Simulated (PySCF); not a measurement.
## C4H9FSi: NMR shielding calculation

System: C4H9FSi, SMILES FCC1C[SiH2]C1.
Method: GIAO wB97X/pcSseg-1 NMR shielding, non-relativistic, gas phase (PySCF 2.14.0).

The geometry comes from this level: GFN2-xTB. It belongs to a series of runs on one base structure; here: wB97X/pcSseg-1; grid level 4. Figures and captions count atoms from 1; the log counts them from 0 in places.

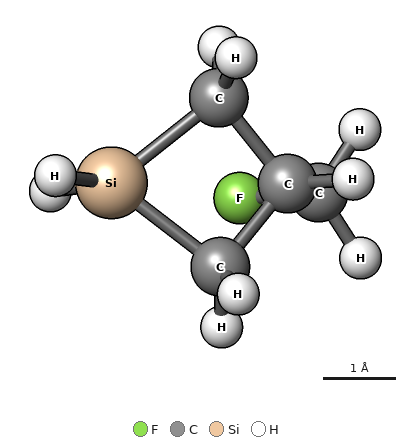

*The structure (ball-and-stick view, seen at a tilt).*

Bond lengths as drawn: C–C 1.52 to 1.54 Å, C–F 1.38 Å, C–H 1.09 to 1.10 Å, C–Si 1.91 Å and H–Si 1.46 Å.

**Input file**
```
{"job": {"kind": "nmr", "xc": "wB97X", "basis": "pcSseg-1", "pop": true, "grid": 4}, "charge": 0, "multiplicity": 1}
F      1.229069    -1.405516    -0.924106
C      1.666100    -0.208033    -0.405092
C      0.508160     0.574501     0.190105
C     -0.250527    -0.249832     1.252115
Si    -1.701030    -0.537564     0.040213
C     -0.626346     0.779178    -0.836851
H      2.419092    -0.452231     0.353046
H      2.136104     0.336602    -1.231925
H      0.917687     1.511234     0.578369
H     -0.500739     0.350788     2.123879
H      0.304286    -1.117406     1.600570
H     -3.022373    -0.102726     0.496200
H     -1.738390    -1.847896    -0.597884
H     -0.318302     0.587016    -1.861844
H     -1.027205     1.789875    -0.798707
```

The first line tells a small driver script what to run in PySCF; the rest is the geometry in Å.

Hardware: 1 CPU thread, shared host.

Run as:
```bash
OMP_NUM_THREADS=1 python <driver script> task.json out
```

**The program's output**
```
coarse grid: 12640 points
cycle   1  E = -546.9374789045  dE =  8.236e-01  |g| = 5.344e-01  |ddm| = 3.280e+00
cycle   2  E = -546.9528290261  dE = -1.535e-02  |g| = 5.412e-01  |ddm| = 6.539e-01
cycle   3  E = -546.9955177718  dE = -4.269e-02  |g| = 4.657e-02  |ddm| = 3.060e-01
cycle   4  E = -546.9959593301  dE = -4.416e-04  |g| = 2.089e-02  |ddm| = 6.007e-02
cycle   5  E = -546.9960557190  dE = -9.639e-05  |g| = 4.677e-03  |ddm| = 2.373e-02
cycle   6  E = -546.9960616380  dE = -5.919e-06  |g| = 9.688e-04  |ddm| = 6.653e-03
final grid: 313560 points
cycle   7  E = -547.0476108319  dE = -1.385e-04  |g| = 6.442e-03  |ddm| = 3.492e-02
cycle   8  E = -547.0476132349  dE = -2.403e-06  |g| = 5.965e-03  |ddm| = 8.764e-03
cycle   9  E = -547.0476180464  dE = -4.812e-06  |g| = 6.458e-04  |ddm| = 3.425e-03
cycle  10  E = -547.0476181485  dE = -1.021e-07  |g| = 2.525e-04  |ddm| = 1.029e-03
cycle  11  E = -547.0476181637  dE = -1.514e-08  |g| = 6.001e-05  |ddm| = 3.459e-04
cycle  12  E = -547.0476181651  dE = -1.446e-09  |g| = 1.801e-05  |ddm| = 1.223e-04
cycle  13  E = -547.0476181653  dE = -1.746e-10  |g| = 4.844e-06  |ddm| = 5.646e-05
```

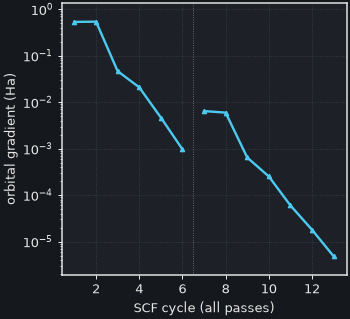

*Convergence of the self-consistent field: orbital gradient against the SCF cycle. The dotted line marks the change from a coarse to the final integration grid.*

The first 6 cycles use a coarse grid, the final grid takes over at cycle 7, and the field converges after 13 cycles in all.

```
converged SCF energy = -547.0476181653

GIAO shielding tensors (ppm)
atom      isotropic    diamagn.    paramagn.     s11        s22        s33       span
  0 F      440.514     476.370     -35.856    410.049    440.360    471.133     61.083
  1 C       96.567     240.504    -143.936     68.627     89.602    131.473     62.846
  2 C      154.379     250.511     -96.132    151.462    154.858    156.818      5.357
  3 C      176.855     252.302     -75.448    151.768    176.816    201.980     50.212
  4 Si     393.491     878.786    -485.296    356.762    398.085    425.625     68.863
  5 C      176.826     252.301     -75.475    151.821    176.798    201.858     50.037
  6 H       27.112      29.113      -2.001     22.569     26.811     31.955      9.386
  7 H       27.113      29.115      -2.002     22.555     26.815     31.969      9.414
  8 H       29.480      32.356      -2.876     26.559     26.627     35.252      8.693
  9 H       30.082      31.136      -1.054     26.831     27.215     36.200      9.369
 10 H       30.505      31.387      -0.881     26.339     28.372     36.805     10.465
 11 H       27.202      28.935      -1.733     24.187     24.722     32.698      8.511
 12 H       27.167      28.999      -1.832     24.111     25.859     31.529      7.418
 13 H       30.487      31.371      -0.884     26.315     28.374     36.773     10.459
 14 H       30.078      31.119      -1.041     26.826     27.209     36.199      9.373
```

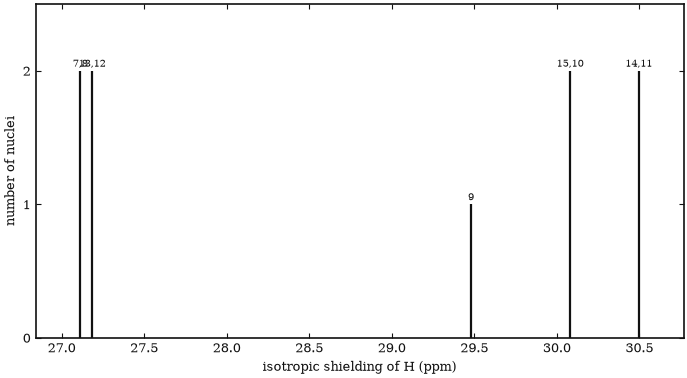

*Isotropic shieldings of the hydrogen nuclei in this fixed geometry, labelled by atom number; shielding grows to the right, so chemical shift grows to the left.*

The least shielded is H7 (27.1 ppm), the most shielded H11 (30.5 ppm).

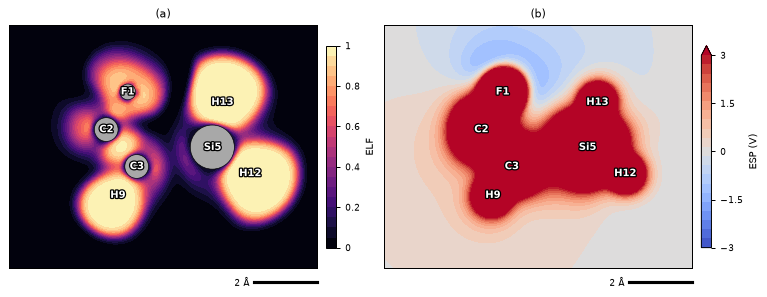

*(a) ELF; (b) molecular electrostatic potential on the plane of atoms C2, C3 and H9. Grey discs, where drawn, cover atomic cores.*

C–F (1.38 Å): the ELF peaks at about 0.85 between the atoms (a shared but strongly polarised pair). C–C (1.52 Å): the ELF peaks at about 0.95 between the atoms, which marks localised, shared-pair bonding. Si–H (1.46 Å): the ELF climbs to about 1 towards the hydrogen.

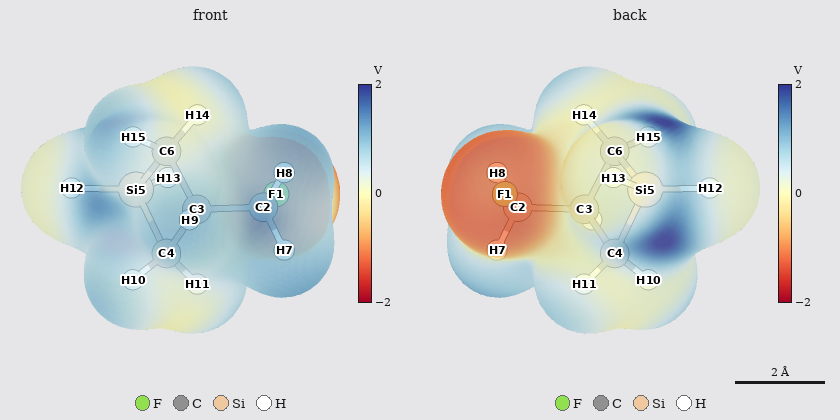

*The electrostatic potential painted on the density surface at 0.004 e/bohr³, seen at a tilt and from behind; the colour scale runs from red (negative) to blue (positive).*

A positive charge is drawn to the negative regions and a negative charge to the positive ones. Its dipole moment is 1.66 D.

**Key numbers**

```json
{"quantity": "outcome", "value": "converged"}
{"quantity": "total energy", "value": "−547.047618 hartree"}
{"quantity": "HOMO", "value": "−10.36 eV"}
{"quantity": "LUMO", "value": "2.54 eV"}
{"quantity": "dipole moment", "value": "1.66 D"}
{"quantity": "isotropic shielding, F", "value": "440.5 ppm"}
{"quantity": "isotropic shielding, C", "value": "96.6 to 176.9 ppm"}
{"quantity": "isotropic shielding, Si", "value": "393.5 ppm"}
{"quantity": "isotropic shielding, H", "value": "27.1 to 30.5 ppm"}
{"quantity": "wall time", "value": "34 s"}
{"quantity": "peak memory", "value": "0.77 GiB"}
```

**Notes**

Settings chosen away from the usual ones: wB97X/pcSseg-1; grid level 4.

Hardware used: one thread of Arm Neoverse V2. The machine was shared with other jobs.
